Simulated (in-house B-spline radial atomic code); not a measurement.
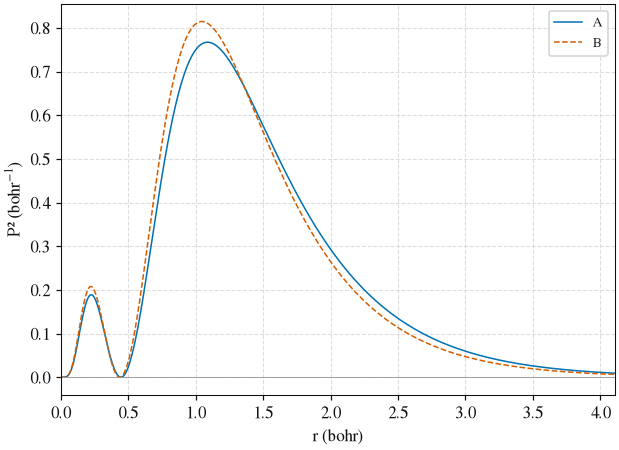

Pd⁺ (Z = 46, 45 electrons) was computed in two configurations: [Ar] 3d9 4s2 4p6 4d10 (high spin); [Kr] 4d9 (high spin). The calculation used an in-house B-spline radial code at this level: scalar-relativistic (spin-free one-electron X2C) PBE, spin-polarised, spherical fractional occupations, Fermi nucleus, basis-set limit. Radial functions and radii carry no picture-change correction.

The plot shows P² of the 4d down orbital in both runs.

> Which curve belongs to which run?

A is [Kr] 4d9 (high spin) (⟨r⟩ = 1.47 bohr, eigenvalue −14.3 eV); B is [Ar] 3d9 4s2 4p6 4d10 (high spin) (⟨r⟩ = 1.39 bohr, eigenvalue −15.7 eV). The orbital is smaller where the other electrons screen the nucleus less.

Run times: of two timed runs behind this, the shorter took 0.33 s of wall time and the longer 0.34 s, on one thread (processor not recorded).
